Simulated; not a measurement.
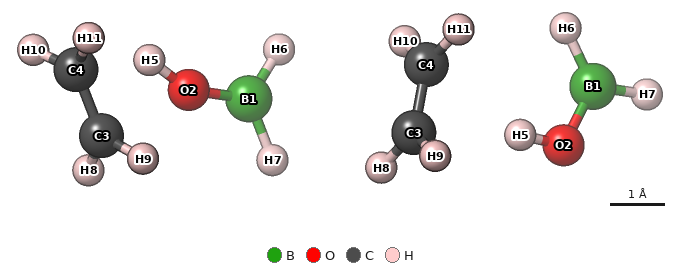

Two geometries of C2H7BO (started from a transition state, displaced along its imaginary mode), drawn at one scale. One is the start of a relaxation, the other its converged end. A ball-and-stick model, seen at a tilt.

Computed with RKS PBE0-D4/def2-TZVP. Set-up: force threshold 0.005 eV/Å; at most 200 steps.

**Which one is relaxed?**

The right one is the relaxed one. The largest moves after the best rigid fit, 1.51 Å, are those of H5 and H7. Largest moves by element: H 1.51 Å, O 1.24 Å, C 0.61 Å, B 0.26 Å. Some distances before and after: O2–C3 2.195 → 3.314 Å, O2–H5 1.008 → 0.969 Å, B1–H7 1.227 → 1.198 Å, B1–H6 1.187 → 1.204 Å. Bond angles that change, for instance: B1–O2–H5 153.5° → 113.0°, H8–C3–H9 113.0° → 116.7°. After 23 accepted moves (27 points after the start) the energy has fallen by 1.413 eV. Largest force component: 1.3 eV/Å at the start, 0.0025 eV/Å at the end. The line search rejected the trial steps at points 10, 14, 17, 19 of the run, counted from 0.

Timing: the PBE0-D4/def2-TZVP run behind this (11 atoms in its input) took 48 s (wall time) on 4 threads (processor not recorded). The program was a development build.
